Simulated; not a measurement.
## Run report: Cs$_{6}$Ca$_{8}$Si$_{2}$F$_{24}$, geometry relaxation (part 1 of 2)

System: Cs$_{6}$Ca$_{8}$Si$_{2}$F$_{24}$ (defect cell, 40 atoms in the cell).
Method: DFT, PBEsol, PAW, plane waves.

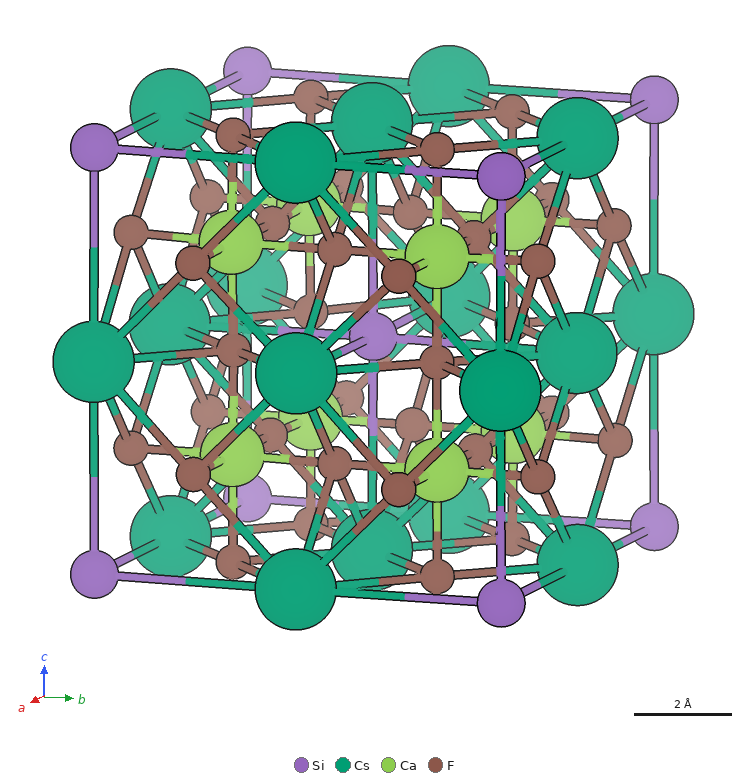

**Figure 1.** The structure as given in the input (ball-and-stick view of the cell of the calculation, seen slightly off an axis).

### The input
```yaml
crystal:
  lattice:
    - [8.988828, 0.000000, 0.000000]
    - [0.000000, 8.988828, 0.000000]
    - [0.000000, 0.000000, 8.988828]
  atoms:
    - { symbol: Si, position: [0.001567, 0.003797, 0.000196] }
    - { symbol: Si, position: [0.500368, 0.500625, 0.501154] }
    - { symbol: Cs, position: [0.999468, 0.000732, 0.497672] }
    - { symbol: Cs, position: [0.003131, 0.499063, 0.998652] }
    - { symbol: Cs, position: [0.001135, 0.499536, 0.504520] }
    - { symbol: Cs, position: [0.497448, 0.001659, 0.999122] }
    - { symbol: Cs, position: [0.499676, 0.999796, 0.495967] }
    - { symbol: Cs, position: [0.499496, 0.496988, 0.000635] }
    - { symbol: Ca, position: [0.249049, 0.251719, 0.248168] }
    - { symbol: Ca, position: [0.249705, 0.247760, 0.750325] }
    - { symbol: Ca, position: [0.252211, 0.751506, 0.251177] }
    - { symbol: Ca, position: [0.249199, 0.750056, 0.748456] }
    - { symbol: Ca, position: [0.749651, 0.248014, 0.252012] }
    - { symbol: Ca, position: [0.753395, 0.246408, 0.750128] }
    - { symbol: Ca, position: [0.750525, 0.751266, 0.249843] }
    - { symbol: Ca, position: [0.750732, 0.751678, 0.750138] }
    - { symbol: F, position: [0.247607, 0.252163, 0.999694] }
    - { symbol: F, position: [0.252937, 0.253656, 0.497679] }
    - { symbol: F, position: [0.249727, 0.747502, 0.999566] }
    - { symbol: F, position: [0.249087, 0.748036, 0.503022] }
    - { symbol: F, position: [0.749422, 0.249778, 0.000671] }
    - { symbol: F, position: [0.750499, 0.251523, 0.497127] }
    - { symbol: F, position: [0.746112, 0.750275, 0.999857] }
    - { symbol: F, position: [0.747910, 0.750087, 0.501653] }
    - { symbol: F, position: [0.000074, 0.246361, 0.250309] }
    - { symbol: F, position: [0.005381, 0.247128, 0.746381] }
    - { symbol: F, position: [0.000942, 0.751660, 0.249230] }
    - { symbol: F, position: [0.997083, 0.750366, 0.748338] }
    - { symbol: F, position: [0.497113, 0.246445, 0.252538] }
    - { symbol: F, position: [0.499143, 0.252239, 0.749070] }
    - { symbol: F, position: [0.497866, 0.750226, 0.249381] }
    - { symbol: F, position: [0.500871, 0.747992, 0.749678] }
    - { symbol: F, position: [0.250536, 0.000971, 0.246587] }
    - { symbol: F, position: [0.250489, 0.998348, 0.749622] }
    - { symbol: F, position: [0.251169, 0.503203, 0.249690] }
    - { symbol: F, position: [0.248233, 0.496870, 0.746932] }
    - { symbol: F, position: [0.748461, 0.998247, 0.250319] }
    - { symbol: F, position: [0.748699, 0.998657, 0.755742] }
    - { symbol: F, position: [0.748867, 0.499505, 0.247904] }
    - { symbol: F, position: [0.749235, 0.499411, 0.749574] }
  symmetry: { detect: false }
kpoints:
  mp_grid: { grid: [1, 1, 1], shift: [0.25, 0.25, 0.25] }
hamiltonian:
  xc: pbesol
scf:
  occupations: { method: fermi_dirac, width: 0.01 }
relax:
  f_tol: 0.03
  max_steps: 80
  escape_saddle: false
  adjacent_minimum: "off"
output:
  forces: true
  eigenvalues: true
  populations: true
```

Run as:
```bash
dft run in.yaml --threads 8 --pin off --max-ram 13300MiB --runs-dir r --events-out ev --progress --plain
```

### What the program printed
```
Pseudopotentials: kind: paw
Functional definition: PBEsol
  exchange = pbesol_x
  correlation = pbesol_c
Crystal: 40 atoms, lattice volume = 726.289 Å³
Basis set: ecut = 420 eV, 14147 PW (Γ), exchange–correlation on 128×128×128 points (8 copies of the dense FFT grid, shifted against one another)
Bands: 195, of which v1, the nominal top of the filled ones, is band 155 counted from 1 (154 counted from 0)
Symmetry: 1 space group operations
k-points: 1
Non-local potential: Si, projectors of the file, l = 0: 2, l = 1: 2, l = 2: 2
Non-local potential: Cs, projectors of the file, l = 0: 3, l = 1: 2, l = 2: 2, l = 3: 2
Non-local potential: Ca, projectors of the file, l = 0: 3, l = 1: 2, l = 2: 2
Non-local potential: F, projectors of the file, l = 0: 2, l = 1: 2, l = 2: 1
PAW form: soft (Blöchl's): semilocal exchange-correlation on the pseudo side does not see the compensation charge
PAW frozen core: Si, regenerated for the run's functional, and the local potential with it (the file was generated under x = pbe(κ = 0.804, μ = 0.2195149727645171), c = pbe(β = 0.06672455060314922))
PAW frozen core: Cs, regenerated for the run's functional, and the local potential with it (the file was generated under x = pbe(κ = 0.804, μ = 0.2195149727645171), c = pbe(β = 0.06672455060314922))
PAW frozen core: Ca, regenerated for the run's functional, and the local potential with it (the file was generated under x = pbe(κ = 0.804, μ = 0.2195149727645171), c = pbe(β = 0.06672455060314922))
PAW frozen core: F, regenerated for the run's functional, and the local potential with it (the file was generated under x = pbe(κ = 0.804, μ = 0.2195149727645171), c = pbe(β = 0.06672455060314922))
PAW one-centre angular grid: Si, 110 points (default); XC on 64 Gauss nodes
PAW one-centre angular grid: Cs, 194 points (default); XC on 64 Gauss nodes
PAW one-centre angular grid: Ca, 110 points (default); XC on 64 Gauss nodes
PAW one-centre angular grid: F, 110 points (default); XC on 64 Gauss nodes
Initial density: superposition of atomic densities (neutral atoms: chi_scale 0, normalization atom), corrected by the library's trained network
Initial wavefunctions: pseudopotential atomic-orbital guess
Functional: x = pbesol(κ = 0.804, μ = 0.12345679012345678), c = pbesol(β = 0.046)
SCF iter   1: F=—  HF=-68375.566616 eV  |F-HF|=—  |Δ(HF+E_count)|=         —  Δρ=1.22e-2  dr2=1.11e0  ethr=1.77e-3  ⟨swp⟩=10.0  Hψ=1017  notcnv=0  defer=4
preconditioner: auto → LDOS  [insulator: Δε(μ)=4.022 eV  Ē_g=15.849 eV  σ=0.010 eV  W_gap=0.54  n_scr=170 (ndim 8)  ℏωp=23.6 eV  f_vac=0.019  D(μ)=130.91/eV (n_scr^D=2300)  ε∞_Penn≈3.2  β→1.0]
SCF iter   2: F=—  HF=-68375.328243 eV  |F-HF|=—  |Δ(HF+E_count)|=   2.38e-1  Δρ=1.10e-2  dr2=7.96e-1  ethr=3.59e-4  ⟨swp⟩=2.0  Hψ=312  notcnv=0  defer=28
SCF iter   3: F=—  HF=-68375.375503 eV  |F-HF|=—  |Δ(HF+E_count)|=   4.73e-2  Δρ=1.08e-2  dr2=4.29e0  ethr=2.57e-4  ⟨swp⟩=3.0  Hψ=255  notcnv=0  defer=28  recentre
SCF iter   4: F=—  HF=-68375.359553 eV  |F-HF|=—  |Δ(HF+E_count)|=   1.59e-2  Δρ=5.77e-3  dr2=1.41e0  ethr=2.57e-4  ⟨swp⟩=1.0  Hψ=167  notcnv=0  defer=28
SCF iter   5: F=—  HF=-68375.365775 eV  |F-HF|=—  |Δ(HF+E_count)|=   6.22e-3  Δρ=3.40e-3  dr2=1.16e-1  ethr=2.57e-4  ⟨swp⟩=1.0  Hψ=225  notcnv=0  defer=28
SCF iter   6: F=—  HF=-68375.366894 eV  |F-HF|=—  |Δ(HF+E_count)|=   1.12e-3  Δρ=1.84e-3  dr2=1.08e-1  ethr=3.75e-5  ⟨swp⟩=1.0  Hψ=167  notcnv=0  defer=28
SCF iter   7: F=—  HF=-68375.371828 eV  |F-HF|=—  |Δ(HF+E_count)|=   4.93e-3  Δρ=1.53e-3  dr2=2.70e-2  ethr=3.49e-5  ⟨swp⟩=2.0  Hψ=170  notcnv=0  defer=28
SCF iter   8: F=—  HF=-68375.374486 eV  |F-HF|=—  |Δ(HF+E_count)|=   2.66e-3  Δρ=6.28e-4  dr2=3.38e-3  ethr=8.70e-6  ⟨swp⟩=2.0  Hψ=174  notcnv=0  defer=28
SCF iter   9: F=—  HF=-68375.372882 eV  |F-HF|=—  |Δ(HF+E_count)|=   1.60e-3  Δρ=7.37e-4  dr2=4.48e-3  ethr=1.09e-6  ⟨swp⟩=2.0  Hψ=265  notcnv=0  defer=28
SCF iter  10: F=—  HF=-68375.373210 eV  |F-HF|=—  |Δ(HF+E_count)|=   3.28e-4  Δρ=3.38e-4  dr2=8.62e-4  ethr=1.09e-6  ⟨swp⟩=1.0  Hψ=167  notcnv=0  defer=28
SCF iter  11: F=—  HF=-68375.373777 eV  |F-HF|=—  |Δ(HF+E_count)|=   5.66e-4  Δρ=3.52e-4  dr2=1.26e-3  ethr=2.78e-7  ⟨swp⟩=2.0  Hψ=284  notcnv=0  defer=28
SCF iter  12: F=—  HF=-68375.373841 eV  |F-HF|=—  |Δ(HF+E_count)|=   6.46e-5  Δρ=2.01e-4  dr2=3.65e-4  ethr=2.78e-7  ⟨swp⟩=1.0  Hψ=167  notcnv=0  defer=28
SCF iter  13: F=—  HF=-68375.373848 eV  |F-HF|=—  |Δ(HF+E_count)|=   6.83e-6  Δρ=1.96e-4  dr2=3.22e-4  ethr=1.18e-7  ⟨swp⟩=1.0  Hψ=167  notcnv=0  defer=28
SCF iter  14: F=—  HF=-68375.373827 eV  |F-HF|=—  |Δ(HF+E_count)|=   2.14e-5  Δρ=1.42e-4  dr2=1.97e-4  ethr=1.04e-7  ⟨swp⟩=1.0  Hψ=167  notcnv=0  defer=28
SCF iter  15: F=—  HF=-68375.373830 eV  |F-HF|=—  |Δ(HF+E_count)|=   3.69e-6  Δρ=1.15e-4  dr2=1.35e-4  ethr=6.36e-8  ⟨swp⟩=1.0  Hψ=167  notcnv=0  defer=28
SCF iter  16: F=—  HF=-68375.373826 eV  |F-HF|=—  |Δ(HF+E_count)|=   4.36e-6  Δρ=8.08e-5  dr2=8.03e-5  ethr=4.36e-8  ⟨swp⟩=1.0  Hψ=167  notcnv=0  defer=28
SCF iter  17: F=—  HF=-68375.373838 eV  |F-HF|=—  |Δ(HF+E_count)|=   1.19e-5  Δρ=6.51e-5  dr2=5.33e-5  ethr=2.59e-8  ⟨swp⟩=1.0  Hψ=167  notcnv=0  defer=28
SCF iter  18: F=—  HF=-68375.373849 eV  |F-HF|=—  |Δ(HF+E_count)|=   1.11e-5  Δρ=5.56e-5  dr2=4.31e-5  ethr=1.72e-8  ⟨swp⟩=2.0  Hψ=170  notcnv=0  defer=28
SCF iter  19: F=—  HF=-68375.373850 eV  |F-HF|=—  |Δ(HF+E_count)|=   8.79e-7  Δρ=4.33e-5  dr2=3.39e-5  ethr=1.39e-8  ⟨swp⟩=1.0  Hψ=167  notcnv=0  defer=28
SCF iter  20: F=—  HF=-68375.373850 eV  |F-HF|=—  |Δ(HF+E_count)|=   1.41e-7  Δρ=4.16e-5  dr2=3.16e-5  ethr=1.09e-8  ⟨swp⟩=1.0  Hψ=167  notcnv=0  defer=28
relax step   1: F+E_penalty+E_count = -68375.37383022 eV  Δ(F+E_penalty+E_count) = +0.000e0 eV  max|allowed force component| = 3.836e-1 eV/Å  Δτ_max = 0.0000 Å  (22 SCF iters, dr2 threshold 2.25e-5 eV, accepted)
Initial density: handed on by an earlier stage of this run
Initial wavefunctions: those handed on with the density
preconditioner: auto → LDOS  [metal: Δε(μ)=0.005 eV  Ē_g=15.963 eV  σ=0.010 eV  W_gap=0.12  n_scr=170 (ndim 8)  ℏωp=23.6 eV  f_vac=0.019  D(μ)=107.80/eV (n_scr^D=1742)  β→1.0]
relax step   2: F+E_penalty+E_count = -68375.43820380 eV  Δ(F+E_penalty+E_count) = -6.437e-2 eV  max|allowed force component| = 1.294e-1 eV/Å  Δτ_max = 0.0843 Å  (32 SCF iters, dr2 threshold 9.20e-6 eV, accepted)
preconditioner: auto → LDOS  [insulator: Δε(μ)=4.175 eV  Ē_g=15.942 eV  σ=0.010 eV  W_gap=0.54  n_scr=170 (ndim 8)  ℏωp=23.6 eV  f_vac=0.018  D(μ)=128.93/eV (n_scr^D=2204)  ε∞_Penn≈3.2  β→1.0]
relax step   3: F+E_penalty+E_count = -68375.47870730 eV  Δ(F+E_penalty+E_count) = -4.050e-2 eV  max|allowed force component| = 1.212e-1 eV/Å  Δτ_max = 0.0605 Å  (35 SCF iters, dr2 threshold 1.05e-6 eV, accepted)
preconditioner: auto → LDOS  [metal: Δε(μ)=0.022 eV  Ē_g=15.983 eV  σ=0.010 eV  W_gap=0.49  n_scr=170 (ndim 8)  ℏωp=23.6 eV  f_vac=0.020  D(μ)=92.40/eV (n_scr^D=1356)  β→1.0]
relax step   4: F+E_penalty+E_count = -68375.60762058 eV  Δ(F+E_penalty+E_count) = -1.289e-1 eV  max|allowed force component| = 3.212e-1 eV/Å  Δτ_max = 0.1954 Å  (44 SCF iters, dr2 threshold 1.67e-6 eV, accepted)
preconditioner: auto → LDOS  [insulator: Δε(μ)=0.055 eV  Ē_g=13.693 eV  σ=0.010 eV  W_gap=0.88  n_scr=170 (ndim 8)  ℏωp=21.6 eV  f_vac=0.027  D(μ)=23.16/eV (n_scr^D=170)  ε∞_Penn≈3.5  β→1.0]
preconditioner: auto → Resta (q_TF=auto, 2.367 Å⁻¹)  ε∞=3.5  [insulator: Δε(μ)=0.116 eV  Ē_g=13.675 eV  σ=0.010 eV  W_gap=0.99  n_scr=170 (ndim 8)  ℏωp=21.6 eV  f_vac=0.027  D(μ)=1.26/eV (n_scr^D=0)  ε∞_Penn≈3.5  β→0.5]
relax step   5: F+E_penalty+E_count = -68375.92414687 eV  Δ(F+E_penalty+E_count) = -3.165e-1 eV  max|allowed force component| = 5.822e-1 eV/Å  Δτ_max = 0.1956 Å  (19 SCF iters, dr2 threshold 9.04e-5 eV, accepted)
preconditioner: auto → LDOS  [insulator: Δε(μ)=0.048 eV  Ē_g=13.753 eV  σ=0.010 eV  W_gap=0.84  n_scr=170 (ndim 8)  ℏωp=21.6 eV  f_vac=0.038  D(μ)=29.88/eV (n_scr^D=250)  ε∞_Penn≈3.5  β→1.0]
relax step   6: F+E_penalty+E_count = -68376.51900342 eV  Δ(F+E_penalty+E_count) = -5.949e-1 eV  max|allowed force component| = 9.265e-1 eV/Å  Δτ_max = 0.1966 Å  (26 SCF iters, dr2 threshold 1.00e-4 eV, accepted)
preconditioner: auto → LDOS  [metal: Δε(μ)=0.018 eV  Ē_g=10.193 eV  σ=0.010 eV  W_gap=0.41  n_scr=170 (ndim 8)  ℏωp=18.8 eV  f_vac=0.046  D(μ)=82.83/eV (n_scr^D=1188)  β→1.0]
relax step   7: F+E_penalty+E_count = -68377.39437374 eV  Δ(F+E_penalty+E_count) = -8.754e-1 eV  max|allowed force component| = 8.007e-1 eV/Å  Δτ_max = 0.1950 Å  (21 SCF iters, dr2 threshold 1.00e-4 eV, accepted)
preconditioner: auto → LDOS  [insulator: Δε(μ)=0.024 eV  Ē_g=10.328 eV  σ=0.010 eV  W_gap=0.54  n_scr=170 (ndim 8)  ℏωp=18.8 eV  f_vac=0.056  D(μ)=71.26/eV (n_scr^D=924)  ε∞_Penn≈4.3  β→1.0]
relax step   8: F+E_penalty+E_count = -68378.27437133 eV  Δ(F+E_penalty+E_count) = -8.800e-1 eV  max|allowed force component| = 7.065e-1 eV/Å  Δτ_max = 0.1949 Å  (20 SCF iters, dr2 threshold 1.00e-4 eV, accepted)
preconditioner: auto → LDOS  [insulator: Δε(μ)=0.025 eV  Ē_g=10.414 eV  σ=0.010 eV  W_gap=0.55  n_scr=170 (ndim 8)  ℏωp=18.8 eV  f_vac=0.062  D(μ)=69.78/eV (n_scr^D=894)  ε∞_Penn≈4.3  β→1.0]
relax step   9: F+E_penalty+E_count = -68378.87731914 eV  Δ(F+E_penalty+E_count) = -6.029e-1 eV  max|allowed force component| = 4.747e-1 eV/Å  Δτ_max = 0.1926 Å  (19 SCF iters, dr2 threshold 1.00e-4 eV, accepted)
preconditioner: auto → LDOS  [insulator: Δε(μ)=0.041 eV  Ē_g=10.410 eV  σ=0.010 eV  W_gap=0.77  n_scr=170 (ndim 8)  ℏωp=18.8 eV  f_vac=0.059  D(μ)=40.86/eV (n_scr^D=388)  ε∞_Penn≈4.3  β→1.0]
relax step  10: F+E_penalty+E_count = -68379.05956961 eV  Δ(F+E_penalty+E_count) = -1.823e-1 eV  max|allowed force component| = 2.535e-1 eV/Å  Δτ_max = 0.1946 Å  (18 SCF iters, dr2 threshold 1.00e-4 eV, accepted)
preconditioner: auto → LDOS  [insulator: Δε(μ)=0.069 eV  Ē_g=10.363 eV  σ=0.010 eV  W_gap=0.94  n_scr=170 (ndim 8)  ℏωp=18.8 eV  f_vac=0.057  D(μ)=12.21/eV (n_scr^D=80)  ε∞_Penn≈4.3  β→1.0]
preconditioner: auto → Resta (q_TF=auto, 2.367 Å⁻¹)  ε∞=4.3  [insulator: Δε(μ)=0.174 eV  Ē_g=10.352 eV  σ=0.010 eV  W_gap=1.00  n_scr=170 (ndim 8)  ℏωp=18.8 eV  f_vac=0.057  D(μ)=0.07/eV (n_scr^D=0)  ε∞_Penn≈4.3  β→0.5]
relax step  11: F+E_penalty+E_count = -68379.13107399 eV  Δ(F+E_penalty+E_count) = -7.150e-2 eV  max|allowed force component| = 1.760e-1 eV/Å  Δτ_max = 0.2000 Å  (16 SCF iters, dr2 threshold 1.83e-5 eV, accepted)
preconditioner: auto → LDOS  [insulator: Δε(μ)=0.071 eV  Ē_g=10.392 eV  σ=0.010 eV  W_gap=0.94  n_scr=170 (ndim 8)  ℏωp=18.8 eV  f_vac=0.058  D(μ)=10.71/eV (n_scr^D=56)  ε∞_Penn≈4.3  β→1.0]
preconditioner: auto → Resta (q_TF=auto, 2.367 Å⁻¹)  ε∞=4.3  [insulator: Δε(μ)=0.225 eV  Ē_g=10.398 eV  σ=0.010 eV  W_gap=1.00  n_scr=170 (ndim 8)  ℏωp=18.8 eV  f_vac=0.059  D(μ)=0.01/eV (n_scr^D=0)  ε∞_Penn≈4.3  β→0.5]
relax step  12: F+E_penalty+E_count = -68379.17028774 eV  Δ(F+E_penalty+E_count) = -3.921e-2 eV  max|allowed force component| = 6.099e-2 eV/Å  Δτ_max = 0.1321 Å  (11 SCF iters, dr2 threshold 8.83e-6 eV, accepted)
preconditioner: auto → LDOS  [insulator: Δε(μ)=0.092 eV  Ē_g=10.410 eV  σ=0.010 eV  W_gap=0.98  n_scr=170 (ndim 8)  ℏωp=18.8 eV  f_vac=0.058  D(μ)=4.02/eV (n_scr^D=18)  ε∞_Penn≈4.3  β→1.0]
preconditioner: auto → Resta (q_TF=auto, 2.367 Å⁻¹)  ε∞=3.4  [insulator: Δε(μ)=0.641 eV  Ē_g=14.088 eV  σ=0.010 eV  W_gap=1.00  n_scr=170 (ndim 8)  ℏωp=21.6 eV  f_vac=0.058  D(μ)=0.00/eV (n_scr^D=0)  ε∞_Penn≈3.4  β→0.5]
```

Timing: a run of the PBEsol relaxation behind this (40 atoms in its input) took 1.9 min on 8 threads of AMD EPYC 7R43. The host was shared, so the time is rough. The program was a development build.
